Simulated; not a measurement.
# Cl on the Pd(111) surface

Cl atoms on one face of a Pd(111) slab of four planes, one for every four atoms of the outermost plane. The atoms were relaxed with PBE. Deeper planes are drawn paler.

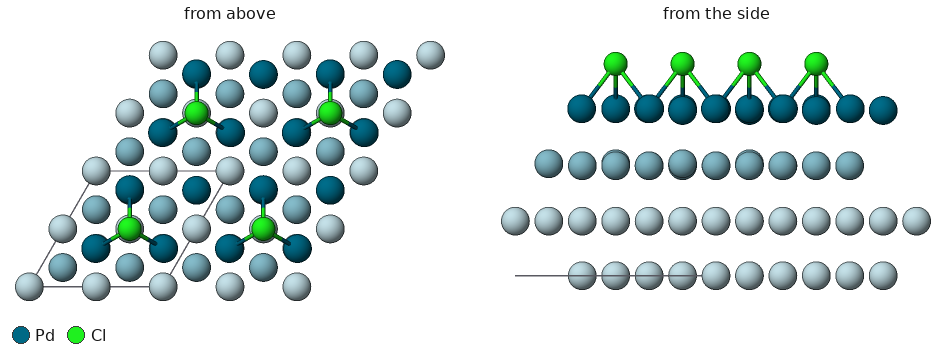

Each Cl sits in a hollow between three atoms, 1.86 Å above the outermost plane of Pd, with Cl–Pd distances of 2.45 Å. No atom of the second plane lies below it, which makes it the fcc hollow. Whether another site would be lower in energy isn't told by this run.

Measured cost: 2.3 min on 4 threads of Arm Neoverse V2, shared host (relaxation of atoms and DOS, PBE, Pd16Cl, 17 atoms, k-mesh 6×6×1, cutoff 420 eV).
